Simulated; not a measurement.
# Ta (hcp type): the cost of one run

Computed with an electronic-structure code (DFT PBEsol, with the methods named in each step, unless a step's input says otherwise).

1 further run of the same task is left out (it didn't finish). Runs told in other sessions of the task aren't counted.

**1. The system as given**

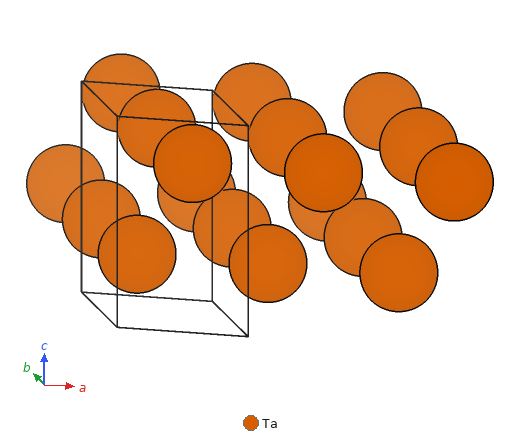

Start, viewed slightly off an axis; tantalum orange. 3×3×1 cells are drawn.

Structure file:

```
CELL_PARAMETERS angstrom
2.93332 0.00000 0.00000
-1.46666 2.54033 0.00000
0.00000 0.00000 4.75199
ATOMIC_POSITIONS crystal
Ta 0.33333 0.66667 0.25000
Ta 0.66667 0.33333 0.75000
```

Whether this phase is the stable one at these pressures isn't tested.

Atoms are numbered in the order of the input: Ta1, Ta2.

**2. Cell relaxed at zero pressure, PAW**

input.yaml

```yaml
crystal:
  lattice:
    - [2.9333243912, 0.0, 0.0]
    - [-1.4666621956, 2.5403334404, 0.0]
    - [0.0, 0.0, 4.7519855138]
  atoms:
    - { symbol: Ta, position: [0.3333333333, 0.6666666667, 0.25] }
    - { symbol: Ta, position: [0.6666666667, 0.3333333333, 0.75] }
kpoints:
  mp_grid: { grid: [17, 17, 9] }
scf:
  occupations: { method: fermi_dirac, width: 0.1 }
hamiltonian:
  xc: pbesol
  pseudopotentials: { kind: paw }
output:
  forces: true
  stress: true
relax:
  f_tol: 0.005
  max_steps: 40
  cell: {}
```

Launch:

```bash
$ dft run input.yaml --threads 1 --pin off --max-ram 2048MiB --backend cpu --events-out ev --progress --plain --runs-dir out
```

What time and memory should one allow on 1 thread of Arm Neoverse V2, shared host?

About 31 s, with a peak of 0.36 GiB.
